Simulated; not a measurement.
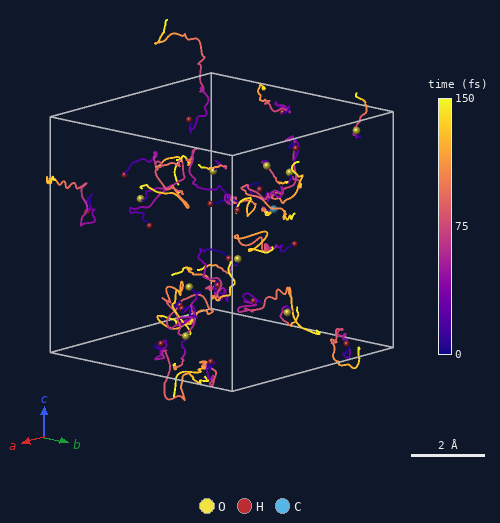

A Born-Oppenheimer molecular dynamics run of a periodic cell with 8 H2O + 1 H2CO at 0.961 g/cm³, 150 fs long. Lines trace each atom's path, coloured by time; spheres stand at the starting positions. Seen from a free direction in the simulation cell.

All numbers below come from an electronic-structure code, DFT PBE-D3(BJ), scalar-relativistic, plane waves, PAW. Set-up: plane-wave cutoff 420 eV; k-point mesh 1 × 1 × 1; Fermi-Dirac smearing 0.05 eV; low-accuracy preset; Langevin thermostat (NVT); set temperature 1500 K; time step 0.5 fs; friction 0.02 per fs.

Question: What do the traces tell about the motion?

Answer: Root-mean-square distances from the starting positions over the second half, with the common drift of all atoms taken out: H 1.35 Å, O 0.82 Å, C 0.33 Å. The heavy atoms stay within a fraction of a molecule's size of their starting places, while the hydrogen atoms travel further, as molecules turn; so short a run doesn't tell a liquid from a solid. Bond changes: one H–O bond forms at about 62 fs; one H–O bond breaks at about 80 fs. Over the second half the temperature averages 1433 K (spread ±193 K). The potential energy in the second half lies on average 193 meV per atom above the first frame.

Limits of the set-up: the program's low-accuracy preset was used; the periodic images lie only 6.7 Å apart, so the values are limited by the cell's size.

The PBE-D3(BJ) dynamics run behind this (28 atoms in its input) took 8.7 min (wall time) on one thread of Arm Neoverse V1, with a peak memory of 0.38 GiB. The command was `dft run input.yaml --threads 1 --pin off --max-ram 3072MiB --backend cpu --events-out ev --progress --plain --runs-dir out`. The host was shared with other jobs. The program was a development build.
